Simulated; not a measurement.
Computed against measured: atomisation enthalpy at 298 K

8 molecules with two or more fluorines; the atomisation enthalpy at 298 K in kJ/mol, computed less measured. Shapes, held fixed at every level: PBE0-D4/def2-TZVP. Flexible molecules stand in one conformer, not always the lowest. Thermal terms are harmonic and unscaled (PBE0-D4/def2-TZVP); the spin-orbit lowering of the free atoms is taken from their spectra. Programs: an electronic-structure code. Measured values: Active Thermochemical Tables, CRC Handbook of Chemistry and Physics, NIST-JANAF tables.

Levels: A = r2SCAN-D4/def2-TZVPP; B = MP2/def2-TZVPP; C = CCSD(T)/def2-TZVPP.

| molecule | from tabulated heats | A | B | C |
| --- | --- | --- | --- | --- |
| NF3 (nitrogen trifluoride) | 843 | +30 | +7 | -62 |
| CHF3 (trifluoromethane) | 1869 | +11 | +37 | -54 |
| SiF4 (silicon tetrafluoride) | 2382 | -26 | +55 | -80 |
| C2HClF2 (SMILES FC(F)=CCl) | 2247 | +63 | +66 | -45 |
| SF6 (sulfur hexafluoride) | 1974 | +38 | +73 | -115 |
| SeF6 (selenium hexafluoride) | 1820 | +89 | +139 | -38 |
| C2H2F3I (1,1,1-trifluoro-2-iodoethane) | 2859 | +23 | +44 | -82 |
| C2H4F2 (1,2-difluoroethane) | 2915 | +2 | -13 | -78 |

Sum up the errors.


```json
{"level": "r2SCAN-D4/def2-TZVPP", "kind": "meta-GGA", "mean error": "+28.8", "mean absolute error": "35.2", "worst case": "SeF6"}
{"level": "MP2/def2-TZVPP", "kind": "perturbation theory", "mean error": "+51.0", "mean absolute error": "54.2", "worst case": "SeF6"}
{"level": "CCSD(T)/def2-TZVPP", "kind": "coupled cluster or CI", "mean error": "-69.2", "mean absolute error": "69.2", "worst case": "SF6"}
```

On this set r2SCAN-D4/def2-TZVPP has the smallest mean absolute error and CCSD(T)/def2-TZVPP the largest. r2SCAN-D4/def2-TZVPP is too high in 7 of 8; MP2/def2-TZVPP is too high in 7 of 8; CCSD(T)/def2-TZVPP is too low in 8 of 8. The heats of SeF6, C2H2F3I come from older tables and can be uncertain by 10 kJ/mol or more. The molecules' own spin-orbit binding is left out, so errors for heavy halides read too negative. Heats of the atoms come from ATcT where it has them. The tabulated value of C2HClF2 is in doubt (older tables, estimates, or at odds with other calculations) and kept here. Over the 7 molecules whose values aren't doubted the mean absolute errors are A 31.3; B 52.6; C 72.7. Correlated wave functions converge slowly with the basis. For atoms past krypton def2 sets carry core potentials with scalar relativity. Relativity is left out for Se. Outer-core shells of I, Se are correlated, in sets that cover them unevenly. The set is small.

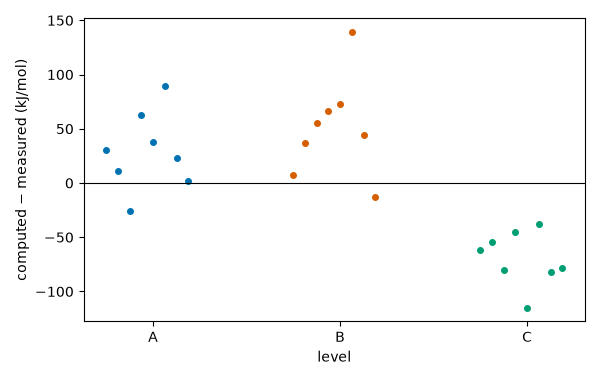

Errors of each level, one point a molecule.

Wall time of the runs with 4 to 8 atoms in the input: r2SCAN-D4/def2-TZVPP single point (8 runs), 1.4 to 6.5 s each on 2 to 4 threads; CCSD(T)/def2-TZVPP single point (8 runs), 3.7 s to 4.8 min each on 2 to 4 threads, plus one NVIDIA H100 GPU for one of the runs; PBE0-D4/def2-TZVP vibrational analysis (8 runs), 11 s to 2.1 min each on 2 to 4 threads, plus one NVIDIA H100 GPU for one of the runs. They ran on 2 to 4 threads of various AMD EPYC, Arm Neoverse and Intel Xeon processors, plus one NVIDIA H100 GPU for 2 of the runs. Launch command of the longest: `dft run in.yaml --threads 4 --pin off --events-out ev --progress --plain --max-ram 10444MiB`. This isn't a like-for-like benchmark. The hosts and some GPUs were shared with other jobs. The program was a development build.
